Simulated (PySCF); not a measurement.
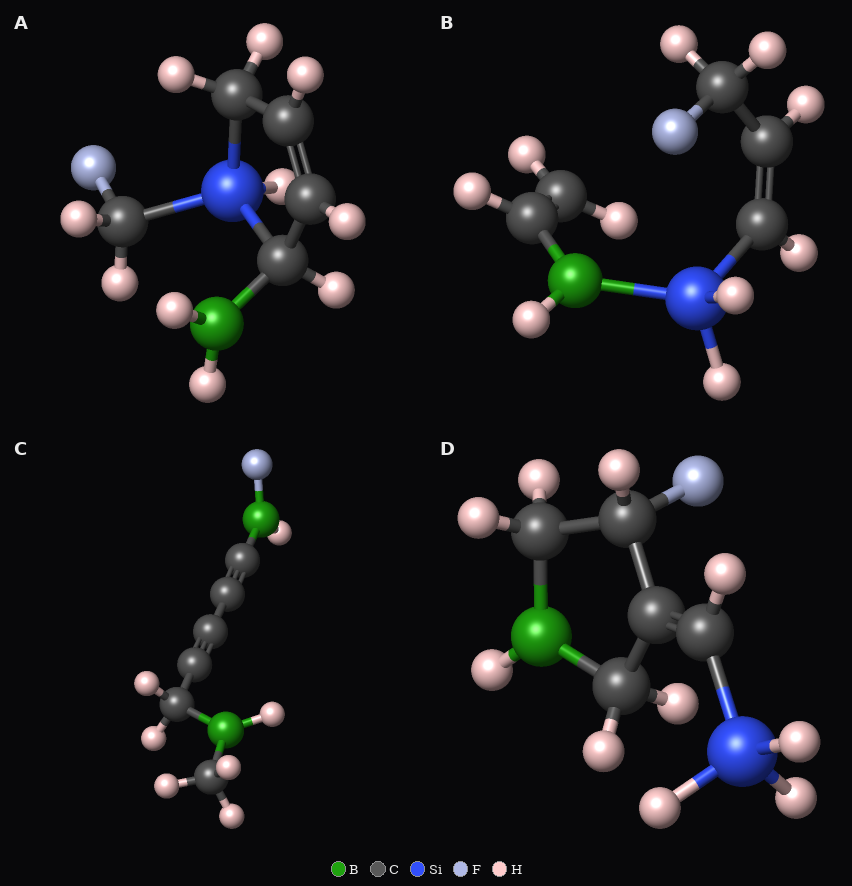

The picture comes from a calculation with PySCF.

```xyz
18
charge 0, multiplicity 1
C     1.8952   -0.3515    1.1465
C     1.9479    0.7794    0.4407
B     1.4628    0.9433   -1.0153
Si   -0.0009   -0.1033   -1.7992
C    -0.9396   -1.2280   -0.5888
C    -1.6264   -0.8653    0.4833
C    -1.8277    0.5284    0.9845
F    -1.2593    1.4849    0.1777
H     1.4744   -1.2551    0.7335
H     2.2939   -0.4354    2.1473
H     2.4086    1.6341    0.9304
H     2.0227    1.7386   -1.6746
H     0.4806   -1.0729   -2.8165
H    -1.0367    0.6720   -2.5060
H    -0.9031   -2.2904   -0.7961
H    -2.1259   -1.5901    1.1187
H    -1.3775    0.6517    1.9786
H    -2.8979    0.7658    1.0437
```

Which picture belongs to the input above?

B. The file holds C5H10BFSi, `C=CB[SiH2]/C=C\CF`.

Timing: 4 timed runs behind this (inputs of 16 to 18 atoms) needed 1.7 to 2.2 min of wall time each, on one thread of AMD EPYC. The hosts were shared with other jobs.
